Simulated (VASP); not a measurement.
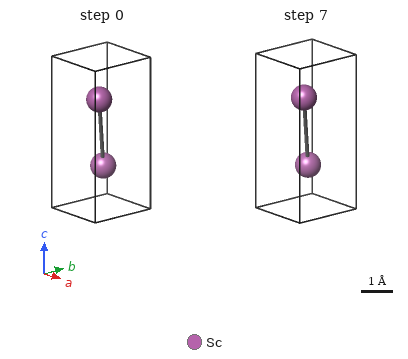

The structure of crystalline Sc (a generated structure, set up in P6_3/mmc) before (left) and after (right) a relaxation, at one scale.

The picture is a ball-and-stick view of the cell of the calculation, seen slightly off an axis.

The run lets cell and atoms move.

Level of theory: Kohn-Sham DFT of a periodic cell, r2SCAN with rVV10, VASP PAW PBE potentials, recommended in VASP.

The input:
```
PREC     = Accurate       # precision mode
ENCUT    = 600            # plane-wave cutoff, eV
EDIFF    = 1E-7           # SCF threshold, eV
ISMEAR   = 1              # smearing method
SIGMA    = 0.1            # smearing width, eV
LREAL    = False          # projectors in reciprocal space
LASPH    = True           # aspherical terms in the spheres
NELM     = 120            # most SCF steps
ALGO     = Normal         # electronic algorithm
ISIF     = 3              # what is computed and relaxed
LWAVE    = False          # write WAVECAR
LCHARG   = False          # write CHGCAR
METAGGA  = R2SCAN         # meta-GGA
LMIXTAU  = True         
LUSE_VDW = True         
IVDW_NL  = 2            
BPARAM   = 11.95        
CPARAM   = 0.0093       
IBRION   = 2              # ionic algorithm
NSW      = 40             # ionic steps
EDIFFG   = -0.005         # ionic threshold
```

Launched with:
```bash
cat potpaw_PBE.64/Sc_sv/POTCAR > POTCAR
mpirun -np 1 vasp_std > vasp.out
```

Describe what moved and what it gained.

Answer. No atom moves by more than 0.005 Å relative to the cell. The drawn cell changes as follows: a = b 3.270 → 3.322 Å (+1.6 %), c 5.090 → 5.181 Å (+1.8 %); the volume changes by +5.0 %. Some distances before and after: Sc–Sc 3.169 → 3.223 Å, Sc–Sc 3.270 → 3.322 Å. The space group stays P6_3/mmc (No. 194). The energy falls by 21.4 meV per cell of the calculation in 7 geometry steps. All forces vanish by symmetry, so only the cell relaxes. Pressure: 2.99 GPa at the start and 0.02 GPa at the end.

The VASP run behind this (2 atoms in its input) needed 25 min of wall time on one MPI rank of Intel Xeon 6975P-C (Granite Rapids). The host was shared, so the time is rough.
